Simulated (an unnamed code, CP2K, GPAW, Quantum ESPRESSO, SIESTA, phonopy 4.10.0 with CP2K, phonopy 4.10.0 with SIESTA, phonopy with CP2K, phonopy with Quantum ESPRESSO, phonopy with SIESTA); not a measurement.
# Na3W (Pm-3m): modes at Γ in several programs, part 2 of 2

Aim: the zone-centre modes of Na3W (Pm-3m) from the forces on displaced atoms, in more than one program.

Quantum ESPRESSO 7.5; DFT PBEsol, scalar-relativistic, plane waves, PseudoDojo norm-conserving pseudopotentials (first level; the others are named where they enter).

So far, highest optical zone-centre mode (no LO-TO term) (cm⁻¹): step 5 (from forces to phonons, Quantum ESPRESSO PBEsol (own cell)) 230.

The structure was built from a prototype and need not be the compound's stable phase.

## Step 7: From forces to phonons, SIESTA PBEsol DZP

Level of this step: DFT PBEsol, numerical atomic orbitals (DZP), PseudoDojo norm-conserving pseudopotentials converted to PSML (phonopy 4.10.0 with SIESTA).

The input, phonons.py:

```python
import numpy as np
import phonopy

ph = phonopy.load('phonopy_disp.yaml', produce_fc=False, is_nac=False)
f = np.load('forces.npy')
ph.forces = f - f.mean(axis=1, keepdims=True)
ph.produce_force_constants()
ph.symmetrize_force_constants()
ph.run_qpoints([[0, 0, 0]])
print('THz', np.round(ph.qpoints.frequencies[0], 3))
ph.set_irreps([0, 0, 0], degeneracy_tolerance=0.05)
ph.show_irreps()
```

Command:

```bash
$ python phonons.py
```

The program printed:

```text
THz [-0.     0.     0.     3.702  3.702  3.702  5.223  5.223  5.223  6.728
  6.728  6.728]

-------------------------------
  Irreducible representations
-------------------------------
q-point: [0. 0. 0.]
Point group: m-3m
Point group at q-point: m-3m

Original rotation matrices:

     1         2         3         4         5         6
 --------  --------  --------  --------  --------  --------
  1  0  0  -1  0  0   0 -1  0   0  1  0  -1  0  0   1  0  0
  0  1  0   0 -1  0   1  0  0  -1  0  0   0 -1  0   0  1  0
  0  0  1   0  0 -1   0  0  1   0  0 -1   0  0  1   0  0 -1

     7         8         9        10        11        12
 --------  --------  --------  --------  --------  --------
  0  1  0   0 -1  0   1  0  0  -1  0  0   0 -1  0   0  1  0
 -1  0  0   1  0  0   0 -1  0   0  1  0  -1  0  0   1  0  0
  0  0  1   0  0 -1   0  0 -1   0  0  1   0  0 -1   0  0  1

    13        14        15        16        17        18
 --------  --------  --------  --------  --------  --------
 -1  0  0   1  0  0   0  1  0   0 -1  0   0  0  1   0  0 -1
  0  1  0   0 -1  0   1  0  0  -1  0  0   1  0  0  -1  0  0
  0  0 -1   0  0  1   0  0 -1   0  0  1   0  1  0   0 -1  0

    19        20        21        22        23        24
 --------  --------  --------  --------  --------  --------
  0  0  1   0  0 -1   0  0  1   0  0 -1   0  0  1   0  0 -1
  0 -1  0   0  1  0  -1  0  0   1  0  0   0  1  0   0 -1  0
  1  0  0  -1  0  0   0 -1  0   0  1  0  -1  0  0   1  0  0

    25        26        27        28        29        30
 --------  --------  --------  --------  --------  --------
  0  0 -1   0  0  1   0  0 -1   0  0  1   0  0 -1   0  0  1
  1  0  0  -1  0  0   0 -1  0   0  1  0  -1  0  0   1  0  0
  0 -1  0   0  1  0  -1  0  0   1  0  0   0  1  0   0 -1  0

    31        32        33        34        35        36
 --------  --------  --------  --------  --------  --------
  0  0 -1   0  0  1   0  1  0   0 -1  0   1  0  0  -1  0  0
[...]
37        38        39        40        41        42
 --------  --------  --------  --------  --------  --------
[...]
43        44        45        46        47        48
 --------  --------  --------  --------  --------  --------
[...]
Transformation matrix:

 1.000  0.000  0.000
 0.000  1.000  0.000
 0.000  0.000  1.000

Rotation matrices after transformation matrix:

     E         i        C4        S4       C4^2       sgh
 --------  --------  --------  --------  --------  --------
[...]
C4        S4       C4^2       sgh       C2        sgd
 --------  --------  --------  --------  --------  --------
[...]
C4^2       sgh       C2        sgd       C3        S6
 --------  --------  --------  --------  --------  --------
[...]
C2        sgd       C3        S6        C4        S4
 --------  --------  --------  --------  --------  --------
[...]
C3        S6        C2        sgd       C3        S6
 --------  --------  --------  --------  --------  --------
[...]
C4        S4        C3        S6        C4        S4
 --------  --------  --------  --------  --------  --------
[...]
0  1  0   0 -1  0   0  0  1   0  0 -1   0  0  1   0  0 -1
  1  0  0  -1  0  0   1  0  0  -1  0  0   0 -1  0   0  1  0

    C3        S6        C2        sgd       C3        S6
 --------  --------  --------  --------  --------  --------
  0 -1  0   0  1  0  -1  0  0   1  0  0   0 -1  0   0  1  0
  0  0  1   0  0 -1   0  0  1   0  0 -1   0  0 -1   0  0  1
 -1  0  0   1  0  0   0  1  0   0 -1  0   1  0  0  -1  0  0

    C2        sgd       C3        S6        C4        S4
 --------  --------  --------  --------  --------  --------
 -1  0  0   1  0  0   0  1  0   0 -1  0   1  0  0  -1  0  0
  0  0 -1   0  0  1   0  0 -1   0  0  1   0  0 -1   0  0  1
  0 -1  0   0  1  0  -1  0  0   1  0  0   0  1  0   0 -1  0

Character table:

  1 (  -0.000): T1u
    ( 3,   0.0) ( 3, 180.0) ( 1,   0.0) ( 1, 180.0) ( 1, 180.0) ( 1,   0.0)
    ( 1,   0.0) ( 1, 180.0) ( 1, 180.0) ( 1,   0.0) ( 1, 180.0) ( 1,   0.0)
    ( 1, 180.0) ( 1,   0.0) ( 1, 180.0) ( 1,   0.0) ( 0,   0.0) ( 0,   0.0)
    ( 1, 180.0) ( 1,   0.0) ( 0,   0.0) ( 0,   0.0) ( 1,   0.0) ( 1, 180.0)
    ( 0,   0.0) ( 0,   0.0) ( 1, 180.0) ( 1,   0.0) ( 0,   0.0) ( 0,   0.0)
    ( 1,   0.0) ( 1, 180.0) ( 0,   0.0) ( 0,   0.0) ( 1,   0.0) ( 1, 180.0)
    ( 0,   0.0) ( 0,   0.0) ( 1, 180.0) ( 1,   0.0) ( 0,   0.0) ( 0,   0.0)
    ( 1, 180.0) ( 1,   0.0) ( 0,   0.0) ( 0,   0.0) ( 1,   0.0) ( 1, 180.0)

  4 (   3.702): T1u
    ( 3,   0.0) ( 3, 180.0) ( 1,   0.0) ( 1, 180.0) ( 1, 180.0) ( 1,   0.0)
    ( 1,   0.0) ( 1, 180.0) ( 1, 180.0) ( 1,   0.0) ( 1, 180.0) ( 1,   0.0)
    ( 1, 180.0) ( 1,   0.0) ( 1, 180.0) ( 1,   0.0) ( 0,   0.0) ( 0,   0.0)
    ( 1, 180.0) ( 1,   0.0) ( 0,   0.0) ( 0,   0.0) ( 1,   0.0) ( 1, 180.0)
    ( 0,   0.0) ( 0,   0.0) ( 1, 180.0) ( 1,   0.0) ( 0,   0.0) ( 0,   0.0)
    ( 1,   0.0) ( 1, 180.0) ( 0,   0.0) ( 0,   0.0) ( 1,   0.0) ( 1, 180.0)
    ( 0,   0.0) ( 0,   0.0) ( 1, 180.0) ( 1,   0.0) ( 0,   0.0) ( 0,   0.0)
    ( 1, 180.0) ( 1,   0.0) ( 0,   0.0) ( 0,   0.0) ( 1,   0.0) ( 1, 180.0)

  7 (   5.223): T2u
[...]
10 (   6.728): T1u
    ( 3,   0.0) ( 3, 180.0) ( 1,   0.0) ( 1, 180.0) ( 1, 180.0) ( 1,   0.0)
    ( 1,   0.0) ( 1, 180.0) ( 1, 180.0) ( 1,   0.0) ( 1, 180.0) ( 1,   0.0)
    ( 1, 180.0) ( 1,   0.0) ( 1, 180.0) ( 1,   0.0) ( 0,   0.0) ( 0,   0.0)
    ( 1, 180.0) ( 1,   0.0) ( 0,   0.0) ( 0,   0.0) ( 1,   0.0) ( 1, 180.0)
    ( 0,   0.0) ( 0,   0.0) ( 1, 180.0) ( 1,   0.0) ( 0,   0.0) ( 0,   0.0)
    ( 1,   0.0) ( 1, 180.0) ( 0,   0.0) ( 0,   0.0) ( 1,   0.0) ( 1, 180.0)
    ( 0,   0.0) ( 0,   0.0) ( 1, 180.0) ( 1,   0.0) ( 0,   0.0) ( 0,   0.0)
    ( 1, 180.0) ( 1,   0.0) ( 0,   0.0) ( 0,   0.0) ( 1,   0.0) ( 1, 180.0)
```

Numbers from this step:

```
highest optical zone-centre mode (no LO-TO term) : 224.4 cm⁻¹
lowest optical zone-centre mode                  : 123.5 cm⁻¹
```

No LO-TO term; unit eigenvectors of the mass-weighted matrix. The modes at Γ (shares of kinetic energy by element, %):

```
mode  frequency (cm⁻¹)  symmetry  W %  Na %
   1               0.0       T1u   73    27
   2               0.0       T1u   73    27
   3               0.0       T1u   73    27
   4             123.5       T1u   23    77
   5             123.5       T1u   23    77
   6             123.5       T1u   23    77
   7             174.2       T2u    0   100
   8             174.2       T2u    0   100
   9             174.2       T2u    0   100
  10             224.4       T1u    4    96
  11             224.4       T1u    4    96
  12             224.4       T1u    4    96
```

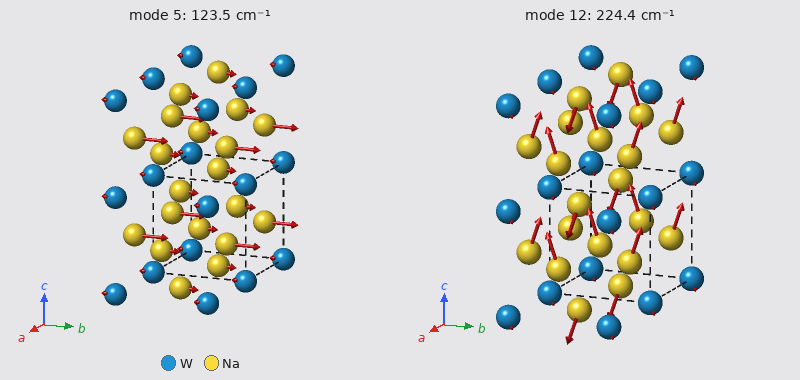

Displacement patterns of modes 5 and 12 at Γ; arrows are exaggerated. 2×1×2 cells are drawn. Some periodic images of atoms are drawn too.

The highest optical mode goes from 230 cm⁻¹ in the first level to 224 cm⁻¹ in the same cell.

## Step 8: The two compared: Quantum ESPRESSO PBEsol PseudoDojo 76 (own cell) and SIESTA PBEsol DZP

Both runs label their modes, so like is set beside like.

Numbers from this step:

| Item | Value |
| --- | --- |
| root-mean-square difference | 10.65 cm⁻¹ |
| largest difference | 17.49 cm⁻¹ |

Optical modes, paired by symmetry label. Frequencies side by side, by row:

```
q (reciprocal lattice)  mode  Quantum ESPRESSO PBEsol PseudoDojo 76 (own cell) (cm⁻¹)  SIESTA PBEsol DZP (cm⁻¹)
                 0 0 0     4                                                    124.6                     123.5
                 0 0 0     5                                                    124.6                     123.5
                 0 0 0     6                                                    124.6                     123.5
                 0 0 0     7                                                    191.7                     174.2
                 0 0 0     8                                                    191.7                     174.2
                 0 0 0     9                                                    191.7                     174.2
                 0 0 0    10                                                    230.2                     224.4
                 0 0 0    11                                                    230.2                     224.4
                 0 0 0    12                                                    230.2                     224.4
```

The largest difference on the solved modes is 17.5 cm⁻¹, 7.6 % of the first level's highest frequency, on a mode that goes from 192 to 174 cm⁻¹.

## Step 9: Forces on displaced atoms, GPAW LDA szp(dzp)

Atomic orbitals (szp(dzp)) on a grid make a smaller and less complete basis than plane waves.

This step: DFT LDA, scalar-relativistic, numerical atomic orbitals (szp(dzp)), GPAW PAW setups (GPAW 26.7.0).

The input, forces.py:

```python
import os
import numpy as np
from ase.io import read, write
from gpaw import GPAW, FermiDirac
from glob import glob
from ase.parallel import parprint, world

def calculator(label):
    return GPAW(mode='lcao', basis='szp(dzp)', h=0.14, xc='LDA', kpts={'size': (10, 10, 10), 'gamma': True},
                occupations=FermiDirac(0.1), convergence={'density': 1e-7}, maxiter=200, txt=label + '.txt')

forces = []
for name in sorted(glob('POSCAR-*')):
    atoms = read(name, format='vasp')
    atoms.calc = calculator(name.replace('POSCAR', 'disp'))
    forces.append(atoms.get_forces())
    parprint(name, 'energy', round(atoms.get_potential_energy(), 6), 'eV  largest force', round(float(abs(forces[-1]).max()), 5), 'eV/A', flush=True)
if world.rank == 0:
    np.save('forces.npy', np.array(forces))
```

The input, POSCAR:

```
W  Na
 1.0000000000000000
     4.5547595000000003    0.0000000000000000    0.0000000000000000
     0.0000000000000000    4.5547595000000003    0.0000000000000000
     0.0000000000000000    0.0000000000000000    4.5547595000000003
 W   Na 
   1   3
Direct
  0.0000000000000000  0.0000000000000000  0.0000000000000000
  0.0000000000000000  0.5000000000000000  0.5000000000000000
  0.5000000000000000  0.0000000000000000  0.5000000000000000
  0.5000000000000000  0.5000000000000000  0.0000000000000000
```

The input, displace.py:

```python
import phonopy
from phonopy.interface.calculator import read_crystal_structure, write_supercells_with_displacements

cell, info = read_crystal_structure('POSCAR', interface_mode='vasp')
ph = phonopy.Phonopy(cell, supercell_matrix=[1, 1, 1], primitive_matrix='P')
ph.generate_displacements(distance=0.02)
write_supercells_with_displacements('vasp', ph.supercell, ph.supercells_with_displacements)
ph.save('phonopy_disp.yaml')
print(len(ph.supercells_with_displacements), 'displaced supercells of', len(ph.supercell), 'atoms')
```

Command:

```bash
$ python displace.py
$ mpirun -n 4 gpaw python forces.py
```

The program printed:

```text

```

The run was cut off at its time limit.

The time allotted to this level ran out, so this level gives no phonons.

## Step 10: Forces on displaced atoms, CP2K GFN1-xTB

Extended tight binding keeps a minimal basis and fitted matrix elements, to save cost against DFT; its parameters were fitted to molecules.

This step: GFN1-xTB tight binding, periodic (CP2K 2026.2).

The input, forces.py:

```python
import os
import numpy as np
from ase.io import read, write
from ase.calculators.cp2k import CP2K
from glob import glob

INP = '''&FORCE_EVAL
 &DFT
  &QS
   METHOD xTB
   EPS_DEFAULT 1E-12
   &XTB
    GFN_TYPE 1
    DO_EWALD T
    CHECK_ATOMIC_CHARGES F
   &END
  &END
  &POISSON
   &EWALD
    EWALD_TYPE SPME
    ALPHA 1.0
    GMAX 75
   &END
  &END
  &KPOINTS
   SCHEME MONKHORST-PACK 10 10 10
   GAMMA_CENTERED T
  &END
  &SCF
   EPS_SCF 1E-6
   SCF_GUESS ATOMIC
   ADDED_MOS 8
   &DIAGONALIZATION
   &END
   &MIXING
    METHOD BROYDEN_MIXING
    ALPHA 0.2
    NBUFFER 10
   &END
   &SMEAR
    METHOD FERMI_DIRAC
    ELECTRONIC_TEMPERATURE 1160
   &END
  &END
 &END
&END'''

def calculator(label):
    return CP2K(command='mpirun -n 4 cp2k.psmp -s', label=label, xc=None, basis_set=None, basis_set_file=None, potential_file=None,
                pseudo_potential=None, cutoff=None, max_scf=200, poisson_solver=None, stress_tensor=False, print_level='MEDIUM', inp=INP)

forces = []
for name in sorted(glob('POSCAR-*')):
    atoms = read(name, format='vasp')
    atoms.calc = calculator(name.replace('POSCAR', 'disp'))
    forces.append(atoms.get_forces())
    print(name, 'energy', round(atoms.get_potential_energy(), 6), 'eV  largest force', round(float(abs(forces[-1]).max()), 5), 'eV/A', flush=True)
    atoms.calc.close()
np.save('forces.npy', np.array(forces))
```

POSCAR is that of step 9.

displace.py: that of step 9 with these lines changed.

```diff
@@ -5,3 +5,3 @@
 ph = phonopy.Phonopy(cell, supercell_matrix=[1, 1, 1], primitive_matrix='P')
-ph.generate_displacements(distance=0.02)
+ph.generate_displacements(distance=0.03)
 write_supercells_with_displacements('vasp', ph.supercell, ph.supercells_with_displacements)
```

Command:

```bash
$ python displace.py
$ python forces.py
```

The program printed:

```text
POSCAR-001 energy -82.449581 eV  largest force 0.09827 eV/A
POSCAR-002 energy -82.450409 eV  largest force 0.03579 eV/A
```

Worked out from the results:

```
net force left over, by displaced cell : 0, 0 eV/Å
```

The largest force components lie between 0.036 and 0.098 eV/Å.

## Step 11: Force constants by phonopy, CP2K GFN1-xTB

phonons.py is that of step 7.

Command:

```bash
$ python phonons.py
```

The program printed:

```text
THz [-0.   -0.    0.    2.97  2.97  2.97  3.94  3.94  3.94  4.87  4.87  4.87]

-------------------------------
  Irreducible representations
-------------------------------
q-point: [0. 0. 0.]
Point group: m-3m
Point group at q-point: m-3m

Original rotation matrices:

     1         2         3         4         5         6
 --------  --------  --------  --------  --------  --------
  1  0  0  -1  0  0   0 -1  0   0  1  0  -1  0  0   1  0  0
  0  1  0   0 -1  0   1  0  0  -1  0  0   0 -1  0   0  1  0
  0  0  1   0  0 -1   0  0  1   0  0 -1   0  0  1   0  0 -1

     7         8         9        10        11        12
 --------  --------  --------  --------  --------  --------
[...]
13        14        15        16        17        18
 --------  --------  --------  --------  --------  --------
[...]
37        38        39        40        41        42
[...]
43        44        45        46        47        48
[...]
Transformation matrix:

 1.000  0.000  0.000
 0.000  1.000  0.000
 0.000  0.000  1.000

[...]
C4^2       sgh       C2        sgd       C3        S6
[...]
C2        sgd       C3        S6        C4        S4
[...]
C3        S6        C2        sgd       C3        S6
[...]
C4        S4        C3        S6        C4        S4
[...]
C3        S6        C2        sgd       C3        S6
 --------  --------  --------  --------  --------  --------
[...]
C2        sgd       C3        S6        C4        S4
 --------  --------  --------  --------  --------  --------
[...]
0  0 -1   0  0  1   0  0 -1   0  0  1   0  0 -1   0  0  1
  0 -1  0   0  1  0  -1  0  0   1  0  0   0  1  0   0 -1  0

Character table:

  1 (  -0.000): T1u
    ( 3,   0.0) ( 3, 180.0) ( 1,   0.0) ( 1, 180.0) ( 1, 180.0) ( 1,   0.0)
    ( 1,   0.0) ( 1, 180.0) ( 1, 180.0) ( 1,   0.0) ( 1, 180.0) ( 1,   0.0)
    ( 1, 180.0) ( 1,   0.0) ( 1, 180.0) ( 1,   0.0) ( 0,   0.0) ( 0,   0.0)
[...]
4 (   2.970): T2u
[...]
7 (   3.940): T1u
[...]
10 (   4.870): T1u
[...]
( 0,   0.0) ( 0,   0.0) ( 1, 180.0) ( 1,   0.0) ( 0,   0.0) ( 0,   0.0)
    ( 1, 180.0) ( 1,   0.0) ( 0,   0.0) ( 0,   0.0) ( 1,   0.0) ( 1, 180.0)
```

Numbers from this step:

- highest optical zone-centre mode (no LO-TO term): 162.4 cm⁻¹
- lowest optical zone-centre mode: 99.06 cm⁻¹

No LO-TO term; unit eigenvectors of the mass-weighted matrix. Modes at Γ, with each element's share of the kinetic energy:

```
mode  frequency (cm⁻¹)  symmetry  W %  Na %
   1               0.0       T1u   73    27
   2               0.0       T1u   73    27
   3               0.0       T1u   73    27
   4              99.1       T2u    0   100
   5              99.1       T2u    0   100
   6              99.1       T2u    0   100
   7             131.4       T1u   26    74
   8             131.4       T1u   26    74
   9             131.4       T1u   26    74
  10             162.4       T1u    1    99
  11             162.4       T1u    1    99
  12             162.4       T1u    1    99
```

The highest optical mode goes from 230 cm⁻¹ in the first level to 162 cm⁻¹ in the same cell, which was relaxed with PBEsol and not with GFN1-xTB.

## Step 12: Side by side: Quantum ESPRESSO PBEsol PseudoDojo 76 (own cell) and CP2K GFN1-xTB

Worked out from the results:

- root-mean-square difference: 66.38 cm⁻¹
- largest difference: 92.65 cm⁻¹

Optical modes, paired by symmetry label. Frequencies side by side, by row:

```
q (reciprocal lattice)  mode  Quantum ESPRESSO PBEsol PseudoDojo 76 (own cell) (cm⁻¹)  CP2K GFN1-xTB (cm⁻¹)
                 0 0 0     4                                                    124.6                 131.4
                 0 0 0     5                                                    124.6                 131.4
                 0 0 0     6                                                    124.6                 131.4
                 0 0 0     7                                                    191.7                 99.06
                 0 0 0     8                                                    191.7                 99.06
                 0 0 0     9                                                    191.7                 99.06
                 0 0 0    10                                                    230.2                 162.4
                 0 0 0    11                                                    230.2                 162.4
                 0 0 0    12                                                    230.2                 162.4
```

The largest difference on the solved modes is 92.7 cm⁻¹, 40 % of the first level's highest frequency, on a mode that goes from 192 to 99 cm⁻¹.

## Step 13: All levels side by side

Results are set side by side.

Optical modes at the zone centre, no LO-TO term. Levels:

```
                                           level  volume (Å³/atom)  highest (cm⁻¹)  median (cm⁻¹)  lowest optical (cm⁻¹)  imaginary modes
Quantum ESPRESSO PBEsol PseudoDojo 76 (own cell)             23.62           230.2          191.7                  124.6                0
                               SIESTA PBEsol DZP             23.62           224.4          174.2                  123.5                0
                                   CP2K GFN1-xTB             23.62           162.4          131.4                   99.1                0
```

The highest mode spans 162.4 to 230.2 cm⁻¹ over the rows.

## Step 14: Summary of results

| Property | Result |
| --- | --- |
| space group after relaxation | Pm-3m |
| highest and lowest optical mode, Quantum ESPRESSO PBEsol PseudoDojo 76 (own cell) | 230 and 125 cm⁻¹ |
| highest and lowest optical mode, SIESTA PBEsol DZP | 224 and 124 cm⁻¹ |
| highest and lowest optical mode, CP2K GFN1-xTB | 162 and 99 cm⁻¹ |
| highest optical zone-centre mode (no LO-TO term) (first level) | 230.2 cm⁻¹ |

What this shows: With Quantum ESPRESSO PBEsol the optical modes of Na3W at the zone centre run from 125 to 230 cm⁻¹, so it is stable at Γ. In the first level's cell, SIESTA PBEsol DZP misses Quantum ESPRESSO PBEsol PseudoDojo 76 by 4.6 %, and CP2K GFN1-xTB, the farthest, misses it by 29 % of its highest frequency (root mean square). SIESTA PBEsol DZP and CP2K GFN1-xTB stand 25 % apart by the same measure. The levels ran on unlike k meshes (10×10×10 and 8×8×8), which enters the differences in a metal. No phonons were obtained from GPAW LDA szp(dzp). No row of the table has an imaginary mode at the zone centre; other wavevectors were not solved. Fitted and semiempirical models are trusted only near the systems that they were fitted to. These are harmonic frequencies at zero temperature: anharmonic shifts and linewidths and thermal expansion are left out. Spin-orbit coupling is left out, which can matter for the heavy elements here. In a metal the frequencies hang on the k mesh and the smearing, most of all near Kohn anomalies. The runs are without spin polarisation, although the cell has an odd electron count or an open d or f shell, so a magnetic state was not tested. The unnamed code's run uses PAW files made for PBE under another functional. The structure is a hypothetical one, built on a prototype. The electrons are smeared by 0.0999611 and 0.1 eV in the forces, which acts like an electron temperature; in a metal or semimetal, modes can move by several per cent with it and with the k mesh.

[Host names and launcher messages were left out of these logs when they were recorded.]

[Logs are printed without paths, hosts, clocks, repeated set-up lines and the standing remarks that a program may print on its own settings, such as how far it seeks lower states.]

[Hosts, paths, dates, database ids (printed as entryN), source tags and the programs' standing remarks are cut or masked in the printed files.]
